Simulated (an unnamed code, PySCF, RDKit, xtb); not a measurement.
# Which structure has the formula [C2H8FSi2]+?, part 3 of 3

Only the formula [C2H8FSi2]+ is given (charge +1). Aim: find the structure of lowest free energy at 298.15 K, then its properties.

xtb, the unnamed code and PySCF; isolated molecules. The steps go on from the part before.

**14. Frequencies after a tight-binding relaxation (GFN2-xTB)**

start.xyz reads:

```xyz
13
c495b
C      0.097564     1.398963    -1.101040
C     -2.000795     1.024416     1.324325
F      0.938822     0.841360     1.218158
Si    -0.618638     0.373753     0.305169
Si     1.653751     1.812909    -0.144664
H      0.285526     0.817398    -2.017529
H     -0.510494     2.282119    -1.353630
H     -0.456783    -1.086590     0.184032
H     -1.926133     2.113290     1.467545
H     -2.956194     0.807563     0.814516
H     -2.026743     0.527499     2.307685
H      2.896014     1.091947    -0.471937
H      1.790501     3.163025     0.429475
```

On the command line:

```sh
$ xtb start.xyz --gfn 2 --ohess tight --chrg 1
```

Output (excerpt; [...] marks lines left out):

```text
[...]
         ::                     SUMMARY                     ::
         :::::::::::::::::::::::::::::::::::::::::::::::::::::
         :: total energy             -16.186137943402 Eh    ::
         :: gradient norm              0.000222664678 Eh/a0 ::
         :: HOMO-LUMO gap              3.519720340659 eV    ::
         ::.................................................::
         :: SCC energy               -16.348697571755 Eh    ::
         :: -> isotropic ES            0.125013289800 Eh    ::
         :: -> anisotropic ES         -0.014288913505 Eh    ::
         :: -> anisotropic XC         -0.007847215876 Eh    ::
         :: -> dispersion             -0.007132976731 Eh    ::
         :: repulsion energy           0.162559628352 Eh    ::
         :: add. restraining           0.000000000000 Eh    ::
         :: total charge               1.000000000000 e     ::
         :::::::::::::::::::::::::::::::::::::::::::::::::::::
[...]
          | TOTAL ENERGY              -16.186137943406 Eh   |
          | TOTAL ENTHALPY            -16.087033503159 Eh   |
          | TOTAL FREE ENERGY         -16.131270122111 Eh   |
          | GRADIENT NORM               0.000222783939 Eh/α |
[...]
```

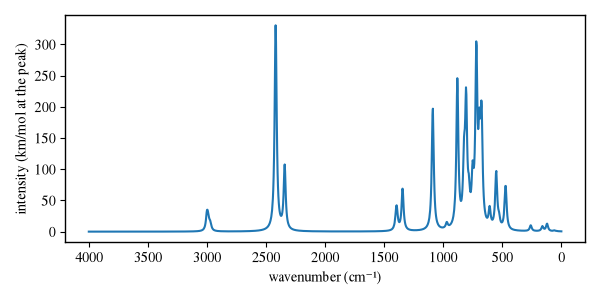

Harmonic infrared spectrum, unscaled, lines broadened by 10 cm⁻¹.

**15. Electronic excitations (TD-CAM-B3LYP/def2-SVPD)**

An in-house driver calls PySCF's response routines at TD-CAM-B3LYP/def2-SVPD; it has no typed input.

Output:

```text
coarse grid: 11472 points
cycle   1  E = -759.1220706439  dE =  5.216e-01  |g| = 5.138e-01  |ddm| = 4.018e+00
cycle   2  E = -759.1405519710  dE = -1.848e-02  |g| = 5.061e-01  |ddm| = 1.129e+00
cycle   3  E = -759.1849647365  dE = -4.441e-02  |g| = 9.261e-02  |ddm| = 4.930e-01
cycle   4  E = -759.1863600795  dE = -1.395e-03  |g| = 2.359e-02  |ddm| = 1.321e-01
cycle   5  E = -759.1864890686  dE = -1.290e-04  |g| = 6.746e-03  |ddm| = 3.541e-02
cycle   6  E = -759.1865010239  dE = -1.196e-05  |g| = 1.048e-03  |ddm| = 9.949e-03
cycle   7  E = -759.1865013878  dE = -3.639e-07  |g| = 3.315e-04  |ddm| = 2.360e-03
final grid: 100848 points
cycle   8  E = -759.2879265779  dE = -1.395e-05  |g| = 3.474e-03  |ddm| = 3.165e-02
cycle   9  E = -759.2879259928  dE =  5.851e-07  |g| = 4.109e-03  |ddm| = 7.259e-03
cycle  10  E = -759.2879291237  dE = -3.131e-06  |g| = 4.008e-04  |ddm| = 3.424e-03
cycle  11  E = -759.2879291530  dE = -2.932e-08  |g| = 1.011e-04  |ddm| = 4.353e-04
cycle  12  E = -759.2879291556  dE = -2.566e-09  |g| = 1.243e-05  |ddm| = 1.569e-04
cycle  13  E = -759.2879291557  dE = -6.139e-11  |g| = 3.610e-06  |ddm| = 2.834e-05
converged SCF energy = -759.2879291557

Static polarisability (au): isotropic 65.938, principal 57.877 62.176 77.762

Singlet excitations
state   eV       nm        f      main configurations
  1   6.6348    186.9   0.07844   H->L 0.96
  2   7.2089    172.0   0.00441   H-1->L 0.87
  3   7.6532    162.0   0.00031   H-2->L 0.83, H-1->L+1 0.09
  4   7.8979    157.0   0.00520   H-3->L 0.79, H->L+1 0.16
  5   8.5497    145.0   0.00397   H->L+1 0.77, H-3->L 0.16
  6   8.9537    138.5   0.00693   H->L+3 0.65, H->L+2 0.10, H->L+4 0.08
  7   9.0111    137.6   0.04055   H->L+2 0.84
  8   9.3393    132.8   0.00650   H-5->L 0.52, H-1->L+1 0.18, H-6->L 0.14

Triplet excitations (Tamm-Dancoff, eV): 6.0644 6.7499 7.0543
```

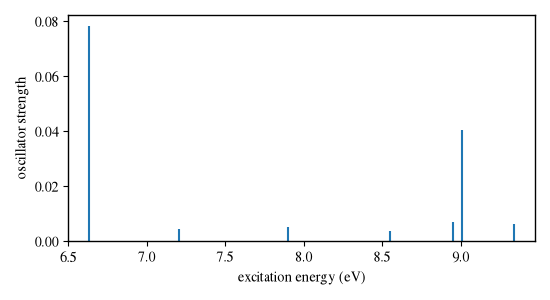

Vertical excitations as sticks.

The roots found:

```
excited state  energy (eV)  strength
            1        6.635    0.0784
            2        7.209    0.0044
            3        7.653    0.0003
            4        7.898    0.0052
            5        8.550    0.0040
            6        8.954    0.0069
            7        9.011    0.0406
            8        9.339    0.0065
```

**16. NMR shieldings (GIAO PBE0/pcSseg-1)**

An in-house driver calls PySCF's response routines at GIAO PBE0/pcSseg-1; it has no typed input.

Output:

```text
coarse grid: 11472 points
cycle   1  E = -759.0745795527  dE =  4.851e-01  |g| = 5.600e-01  |ddm| = 3.133e+00
cycle   2  E = -759.0574890945  dE =  1.709e-02  |g| = 6.694e-01  |ddm| = 8.750e-01
cycle   3  E = -759.1403393225  dE = -8.285e-02  |g| = 9.104e-02  |ddm| = 4.625e-01
cycle   4  E = -759.1416037519  dE = -1.264e-03  |g| = 2.367e-02  |ddm| = 8.124e-02
cycle   5  E = -759.1417092472  dE = -1.055e-04  |g| = 7.565e-03  |ddm| = 2.178e-02
cycle   6  E = -759.1417233852  dE = -1.414e-05  |g| = 1.091e-03  |ddm| = 7.766e-03
cycle   7  E = -759.1417236324  dE = -2.471e-07  |g| = 4.435e-04  |ddm| = 1.179e-03
final grid: 100848 points
cycle   8  E = -759.1765363868  dE = -1.815e-05  |g| = 6.489e-03  |ddm| = 1.378e-02
cycle   9  E = -759.1765307438  dE =  5.643e-06  |g| = 8.352e-03  |ddm| = 1.026e-02
cycle  10  E = -759.1765463922  dE = -1.565e-05  |g| = 8.946e-04  |ddm| = 5.650e-03
cycle  11  E = -759.1765465112  dE = -1.189e-07  |g| = 2.085e-04  |ddm| = 6.276e-04
cycle  12  E = -759.1765465179  dE = -6.689e-09  |g| = 3.090e-05  |ddm| = 1.376e-04
cycle  13  E = -759.1765465180  dE = -1.878e-10  |g| = 8.701e-06  |ddm| = 3.861e-05
converged SCF energy = -759.1765465180

GIAO shielding tensors (ppm)
atom      isotropic    diamagn.    paramagn.     s11        s22        s33       span
  0 C      174.712     264.198     -89.486    132.636    190.494    201.004     68.368
  1 C      180.783     256.783     -76.000    164.149    186.018    192.181     28.031
  2 F      351.696     480.869    -129.173    310.656    331.224    413.208    102.552
  3 Si     213.619     881.999    -668.380    103.255    226.706    310.895    207.641
  4 Si     253.975     878.356    -624.381    175.903    231.266    354.756    178.853
  5 H       28.786      31.527      -2.741     24.941     25.533     35.886     10.945
  6 H       28.921      29.564      -0.643     25.154     26.471     35.136      9.982
  7 H       24.798      30.012      -5.213     22.105     22.851     29.439      7.334
  8 H       29.570      28.511       1.059     25.055     27.999     35.655     10.600
  9 H       29.851      28.066       1.785     25.760     26.255     37.538     11.778
 10 H       29.364      28.470       0.894     25.042     26.120     36.932     11.890
 11 H       24.854      27.248      -2.394     21.864     22.893     29.806      7.942
 12 H       24.890      26.574      -1.685     21.944     22.979     29.745      7.801
```

Isotropic shieldings, averaged over atoms that the bond graph makes equivalent (absolute, not shifts):

```
       atoms  shielding (ppm)
          C1            174.7
          C2            180.8
          F3            351.7
         Si4            213.6
         Si5            254.0
      H6, H7            28.85
          H8            24.80
H9, H10, H11            29.60
    H12, H13            24.87
```

**17. One electron fewer at the same geometry (PBE0/def2-SVPD)**

input.yaml reads:

```yaml
crystal:
  periodic: [false, false, false]
  atoms:
    - {symbol: C, position_ang: [0.097564, 1.398963, -1.101040]}
    - {symbol: C, position_ang: [-2.000795, 1.024416, 1.324325]}
    - {symbol: F, position_ang: [0.938822, 0.841360, 1.218158]}
    - {symbol: Si, position_ang: [-0.618638, 0.373753, 0.305169]}
    - {symbol: Si, position_ang: [1.653751, 1.812909, -0.144664]}
    - {symbol: H, position_ang: [0.285526, 0.817398, -2.017529]}
    - {symbol: H, position_ang: [-0.510494, 2.282119, -1.353630]}
    - {symbol: H, position_ang: [-0.456783, -1.086590, 0.184032]}
    - {symbol: H, position_ang: [-1.926133, 2.113290, 1.467545]}
    - {symbol: H, position_ang: [-2.956194, 0.807563, 0.814516]}
    - {symbol: H, position_ang: [-2.026743, 0.527499, 2.307685]}
    - {symbol: H, position_ang: [2.896014, 1.091947, -0.471937]}
    - {symbol: H, position_ang: [1.790501, 3.163025, 0.429475]}
basis:
  gaussian:
    orbitals: def2-SVPD
total_charge: 2
magnetization:
  spin_polarized: true
  initial_magnetization: 1
hamiltonian:
  xc: pbe0
```

On the command line:

```sh
$ dft run input.yaml --threads 2 --pin off --max-ram 4350MiB --events-out events.jsonl --progress --plain --runs-dir runs
```

Output (excerpt; [...] marks lines left out):

```text
Warning: RAYON_NUM_THREADS=2 ignored (pool sized by the plan → 2); use --threads N
[... 2 set-up lines as earlier in the session ...]
[...]
1525 factors; their error is unknown
[...]
mean field -20635.14856523 eV, -758.3277227661 hartree, gradient 2.7e-5 eV, S^2 0.756574; 2 other end points of the search recorded, 0 dependent functions left out
reference -20635.14860689 eV, -758.3277242971 hartree; 28, 27 occupied and 147, 148 virtual orbitals, 1525 factors
Total energy: -20635.14860689 eV, -758.3277242971 hartree
```

It took 14 s on 2 threads of Arm Neoverse V1, shared host; peak memory 0.59 GiB.

Difference from the parent: 15.98 eV.

**18. One electron more at the same geometry (PBE0/def2-SVPD)**

input.yaml reads:

```yaml
crystal:
  periodic: [false, false, false]
  atoms:
    - symbol: C
      position_ang: [0.097564, 1.398963, -1.101040]
    - symbol: C
      position_ang: [-2.000795, 1.024416, 1.324325]
    - symbol: F
      position_ang: [0.938822, 0.841360, 1.218158]
    - symbol: Si
      position_ang: [-0.618638, 0.373753, 0.305169]
    - symbol: Si
      position_ang: [1.653751, 1.812909, -0.144664]
    - symbol: H
      position_ang: [0.285526, 0.817398, -2.017529]
    - symbol: H
      position_ang: [-0.510494, 2.282119, -1.353630]
    - symbol: H
      position_ang: [-0.456783, -1.086590, 0.184032]
    - symbol: H
      position_ang: [-1.926133, 2.113290, 1.467545]
    - symbol: H
      position_ang: [-2.956194, 0.807563, 0.814516]
    - symbol: H
      position_ang: [-2.026743, 0.527499, 2.307685]
    - symbol: H
      position_ang: [2.896014, 1.091947, -0.471937]
    - symbol: H
      position_ang: [1.790501, 3.163025, 0.429475]
basis:
  gaussian: {orbitals: def2-SVPD}
magnetization: {spin_polarized: true, initial_magnetization: 1}
hamiltonian: {xc: pbe0}
scf: {lower_state_search: off}
```

On the command line:

```sh
$ dft run input.yaml --threads 2 --pin off --max-ram 4350MiB --events-out events.jsonl --progress --plain --runs-dir runs
```

Output (excerpt; [...] marks lines left out):

```text
Warning: RAYON_NUM_THREADS=2 ignored (pool sized by the plan → 2); use --threads N
[... 2 set-up lines as earlier in the session ...]
[...]
1525 factors; their error is unknown
[...]
mean field -20655.73628816 eV, -759.0843076291 hartree, gradient 4.3e-7 eV, S^2 0.756649; 0 other end points of the search recorded, 0 dependent functions left out
reference -20655.73632961 eV, -759.0843091521 hartree; 29, 28 occupied and 146, 147 virtual orbitals, 1525 factors
Total energy: -20655.73632961 eV, -759.0843091521 hartree
Checks for a lower state left out: stability, starts, cluster_reference, orbital_swaps, neighbouring_geometries, increment
```

It took 7.2 s on 2 threads of Arm Neoverse V1, shared host; peak memory 0.53 GiB.

Parent less the species with the added electron: 4.61 eV.

**19. The triplet at the same geometry (PBE0/def2-SVPD)**

input.yaml, as its differences from that of step 18:

```diff
@@ -31,4 +31,4 @@
   gaussian: {orbitals: def2-SVPD}
-magnetization: {spin_polarized: true, initial_magnetization: 1}
 hamiltonian: {xc: pbe0}
-scf: {lower_state_search: off}
+total_charge: 1
+magnetization: {spin_polarized: true, initial_magnetization: 2}
```

On the command line:

```sh
$ dft run input.yaml --threads 2 --pin off --max-ram 4350MiB --events-out events.jsonl --progress --plain --runs-dir runs
```

Output (excerpt; [...] marks lines left out):

```text
Warning: RAYON_NUM_THREADS=2 ignored (pool sized by the plan → 2); use --threads N
[... 2 set-up lines as earlier in the session ...]
[...]
1525 factors; their error is unknown
[...]
mean field -20645.27144769 eV, -758.6997318349 hartree, gradient 3.3e-5 eV, S^2 2.005064; 6 other end points of the search recorded, 0 dependent functions left out
reference -20645.27148652 eV, -758.6997332620 hartree; 29, 27 occupied and 146, 148 virtual orbitals, 1525 factors
Total energy: -20645.27148652 eV, -758.6997332620 hartree
```

Run time: 18 s. Hardware: 2 threads of Arm Neoverse V1, shared host; peak memory 0.62 GiB.

It lies 5.85 eV above the singlet.

**20. Summary of results**

This closing draws on all 3 parts.

```
                                                        quantity                                                                      value
                                          lowest structure found                                          C[Si@H]1C[SiH2][F+]1, singlet, C1
                                                   next finalist                       C[SiH2][Si+](C)F, singlet, 11.5 kcal/mol higher in G
                       share at equilibrium, among the finalists                                                                    100.0 %
                                                          funnel  119 starts, 75 minima at GFN2-xTB, 19 screening runs, 6 relaxed, 3 ranked
harmonic wavenumbers, lowest and highest (B3LYP-D3(BJ)/def2-SVP)                                                           87 and 3145 cm⁻¹
                             rotational constants, same geometry                                               0.1965, 0.07205, 0.0633 cm⁻¹
                                    HOMO energy (PBE0/def2-SVPD)                                                                  -13.99 eV
                                    LUMO energy (PBE0/def2-SVPD)                                                                   -6.26 eV
                                  HOMO–LUMO gap (PBE0/def2-SVPD)                                                                    7.74 eV
                      lowest excitation (TD-CAM-B3LYP/def2-SVPD)                                                        6.63 eV (f = 0.078)
             lowest triplet excitation, same level, Tamm-Dancoff                                                                    6.06 eV
                                      vertical ionisation energy                                                                   15.98 eV
                  vertical recombination energy (electron added)                                                                    4.61 eV
                                   vertical triplet less singlet                                                                   +5.85 eV
```

In words: `C[Si@H]1C[SiH2][F+]1` comes out lowest. The margin of 11.5 kcal/mol over the next finalist is beyond the usual error of the last level; it says nothing of structures that weren't ranked. B3LYP-D3(BJ)/def2-SVP, HF/def2-SVP and MP2/def2-SVP already put its bonding pattern lowest among the structures in one piece. 19 minima inside the window were never screened. Lowest found is not proven lowest: the search is finite, and each finalist counts with one conformer. Patterns outside the rules of the enumeration were met only by chance.
